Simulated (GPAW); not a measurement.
## Al chain with one Zn atom in line: current against bias, fitted and tested on a withheld row

System: Al chain with one Zn atom in line, 12 Al and 1 Zn in the cell. Cell as run: a = 9.000, b = 9.000, c = 31.393 Å, angles 90.0, 90.0, 90.0°, 13 atoms. From the study “Ballistic transport through an Al chain with one Zn atom in line, cheap and dear”.

Method: GPAW LCAO, PAW setups; Landauer transmission from Green's functions with principal layers (ASE), zero bias; GPAW LCAO, PAW setups; Landauer transmission from Green's functions with principal layers (ASE), zero bias (GPAW 26.7.0). Settings shared by all rows: DZP basis, PBE, grid spacing 0.2 Å, smearing width 0.1 eV, energies (-2, 2, 0.05) eV, broadening 0.0001 eV, 1×1×3 SCF mesh, 12 k-points along the leads, period 9.6 Å, temperature 500 K. The geometry was built from estimated bond lengths and not relaxed, so the numbers describe this model structure. The currents use the zero-bias T(E) throughout, which holds only while the bias is small against the distance to the nearest feature.

Current through one cell, from the zero-bias transmission. not self-consistent under bias; the bias window is split evenly.

Results; the value marked ? is withheld:

```
bias (V)  current (μA)
     0.1           8.9
     0.2          17.6
     0.5          40.6
       1             ?
     1.5          88.1
       2         118.4
```

Q: What current should the row at bias = 1 V hold? Fit a suitable law to the other rows.

**Law.** With a transmission fixed at zero bias and a window split evenly, the current is odd in the bias: the first term is the conductance and the next ones follow the change of the transmission across the window. In symbols, I = c1 V + c3 V³ + c5 V⁵, with current in μA.

**Fit.** Least squares on 5 rows gives c1 = 86.422, c3 = -19.392 and c5 = 3.1469.

```
bias (V)  computed     fit  computed − fit
     0.1       8.9    8.62            0.28
     0.2      17.6   17.13            0.47
     0.5      40.6   40.89           -0.29
     1.5      88.1   88.08            0.02
       2     118.4  118.41           -0.01
```

In this fit the linear term is a conductance of 1.12 G₀ (G₀ = 77.48 μS).

**Prediction.** At bias = 1 V the law predicts 70.18 μA. The computed value is 66.1 μA, 4.08 below the prediction (5.8 % of it). The row lies between fitted rows, so this is an interpolation. The miss is 15 times the rms residual of the fit, 0.28.

So the prediction fails: the law follows the fitted rows but not this one.

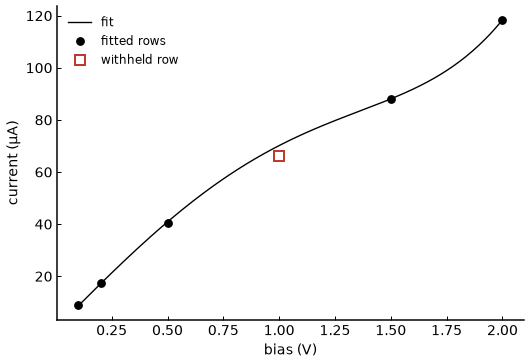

The rows, the fitted law and the withheld row.

Run time: 48 s on 1 thread of Arm Neoverse V2, shared host (GPAW, transmission, PBE, LCAO, Al12Zn, 13 atoms, k-mesh 1×1×3, basis dzp, transverse mesh 1×1).

[Logs are printed without paths, hosts, clocks, repeated set-up lines and the standing remarks that a program may print on its own settings, such as how far it seeks lower states.]

[Hosts, paths, dates, database ids (printed as entryN), source tags and the programs' standing remarks are cut or masked in the printed files.]
